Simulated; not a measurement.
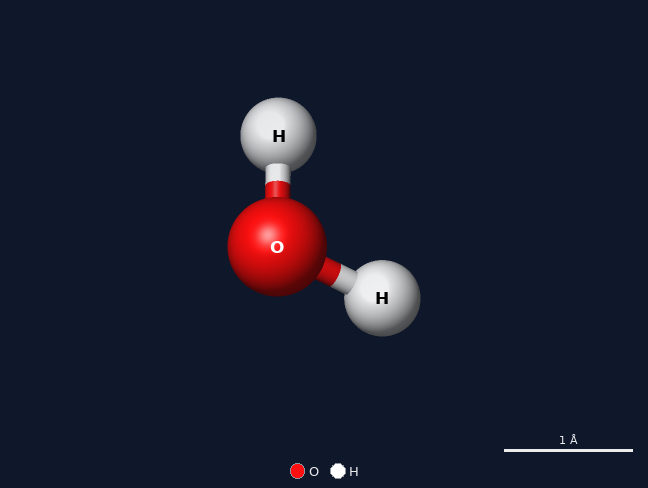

Source: calculation with the program.

Every bond is drawn as one stick, whatever its order.

What does the picture show?

It has 3 atoms: 2 hydrogen and 1 oxygen (H₂O). This geometry has C2v symmetry. Coordination: 1 O bent.

Timing: the PBE0-D4/def2-TZVP relaxation behind this (3 atoms in its input) took 0.75 s of wall time on 4 threads of Intel Xeon at 2.7 GHz. The host was shared, and the program was a development build.
